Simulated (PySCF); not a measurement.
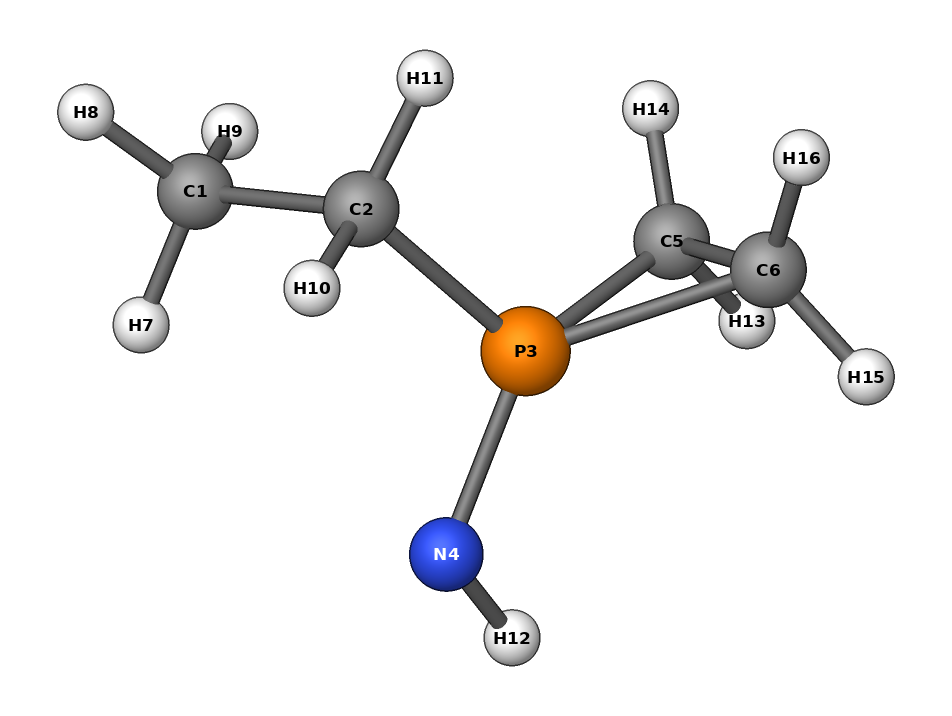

The questions are on ESP-fitted charges. Geometry: a distorted geometry made from a computed GFN2-xTB structure, not a minimum. Properties computed with PBE0/pcSseg-1, gas phase (PySCF 2.14.0).

> Which atom carries the highest charge (most positive or least negative)?

P3 (0.55 e).

> And the lowest?

N4 (−0.83 e).

List the ESP-fitted charges.

```json
{"atom": "C1", "value (e)": "0.00"}
{"atom": "C2", "value (e)": "−0.40"}
{"atom": "P3", "value (e)": "0.55"}
{"atom": "N4", "value (e)": "−0.83"}
{"atom": "C5", "value (e)": "−0.22"}
{"atom": "C6", "value (e)": "−0.55"}
{"atom": "H7", "value (e)": "0.06"}
{"atom": "H8", "value (e)": "0.03"}
{"atom": "H9", "value (e)": "0.01"}
{"atom": "H10", "value (e)": "0.19"}
{"atom": "H11", "value (e)": "0.17"}
{"atom": "H12", "value (e)": "0.34"}
{"atom": "H13", "value (e)": "0.12"}
{"atom": "H14", "value (e)": "0.14"}
{"atom": "H15", "value (e)": "0.20"}
{"atom": "H16", "value (e)": "0.18"}
```

Timing: the PBE0/pcSseg-1 NMR shielding run behind this (16 atoms in its input) took 44 s of wall time on one thread (processor not recorded).
